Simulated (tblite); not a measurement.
```xyz
19
charge 0, multiplicity 1
F     2.6341    0.2112    2.0951
C     2.6460    0.4529    0.7829
F     3.9208    0.7093    0.4405
F     1.9670    1.5894    0.5875
C     2.1092   -0.7336   -0.0307
O     0.8725   -1.1810    0.4252
C    -0.2924   -0.5404    0.0505
C    -1.4400   -1.0176    0.6797
C    -2.6726   -0.4771    0.3769
C    -2.7779    0.5396   -0.5596
C    -1.6385    1.0088   -1.1845
C    -0.3934    0.4771   -0.8859
H     2.8098   -1.5607    0.1253
H     2.1097   -0.4526   -1.0910
H    -1.3349   -1.8108    1.4023
H    -3.5544   -0.8500    0.8752
H    -3.7416    0.9630   -0.7972
H    -1.7068    1.8016   -1.9144
H     0.4734    0.8802   -1.3853
```

Describe the molecule in this file.

The molecule is C8H7F3O. As SMILES it reads `FC(F)(F)COc1ccccc1`. Independent rings (smallest set): 1 of 6 members, 1 of them aromatic. Among its groups: ether, C–F bond. The point group is C1. Coordination: 2 C tetrahedral; 1 O bent; 6 C trigonal planar.

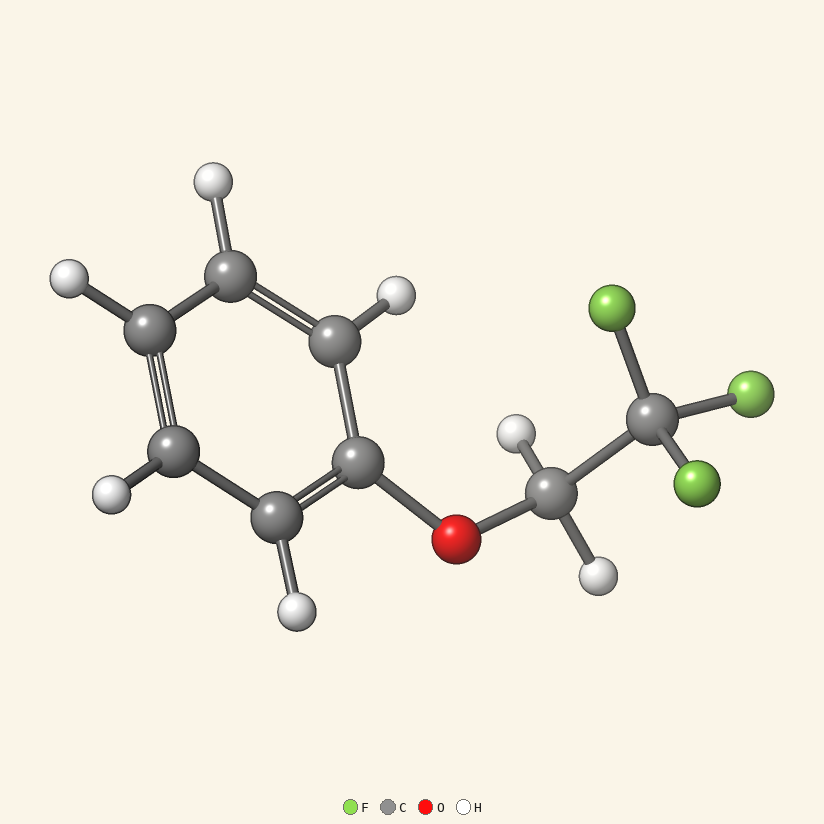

(Drawn from a calculation with tblite.)

Cost: the GFN2-xTB harmonic vibrations run behind this (19 atoms in its input) took 0.8 s on 2 threads of AMD EPYC 7R43, with a peak memory of 0.18 GiB. The host was shared with other jobs, which can slow a run.
